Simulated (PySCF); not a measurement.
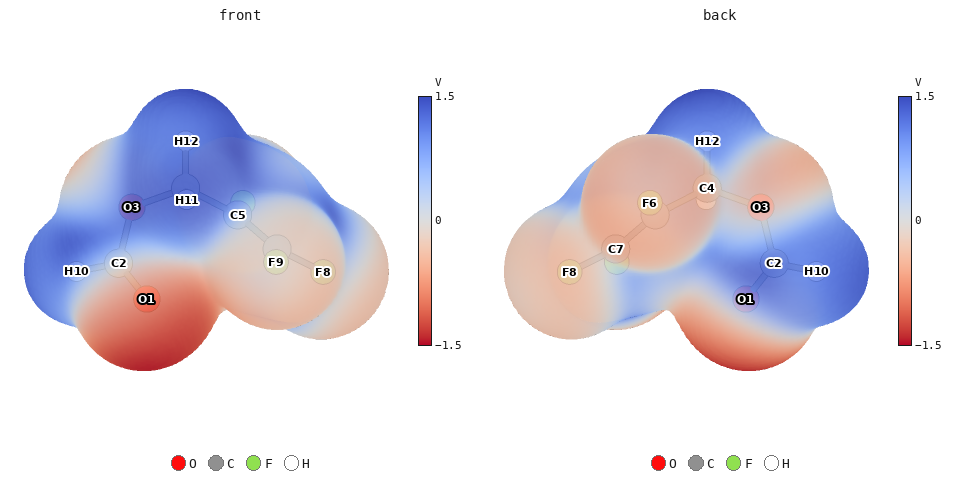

The picture shows: C4H3F3O2 (SMILES O=COCC(F)=C(F)F). The molecular electrostatic potential painted on the density surface at 0.002 e/bohr³, seen from the front and from behind; the colour scale runs from red (negative) to blue (positive).

Geometry: GFN2-xTB.

All numbers below come from B3LYP/def2-SVPD, SCF density, gas phase in PySCF 2.14.0.

```xyz
12

O     1.2374   -0.3498   -1.5424
C     1.8983   -0.2765   -0.5525
O     1.5232    0.2616    0.6019
C     0.2013    0.7990    0.6606
C    -0.8438   -0.2724    0.5467
F    -0.8071   -1.2165    1.5040
C    -1.7603   -0.3572   -0.4112
F    -2.6872   -1.2904   -0.5078
F    -1.8869    0.5397   -1.3730
H     2.9305   -0.6460   -0.4467
H     0.0552    1.5258   -0.1446
H     0.1407    1.2821    1.6389
```

Where is the surface potential most negative and most positive?

The most negative region (about −1.4 V, or −32 kcal/mol for a unit charge) lies over O1, the most positive (about +1.4 V, or +32 kcal/mol for a unit charge) over H12. O1 is a likely acceptor of a hydrogen bond.

Cost: the TDDFT B3LYP/def2-SVPD run behind this (12 atoms in its input) took 73 s on one thread (processor not recorded).
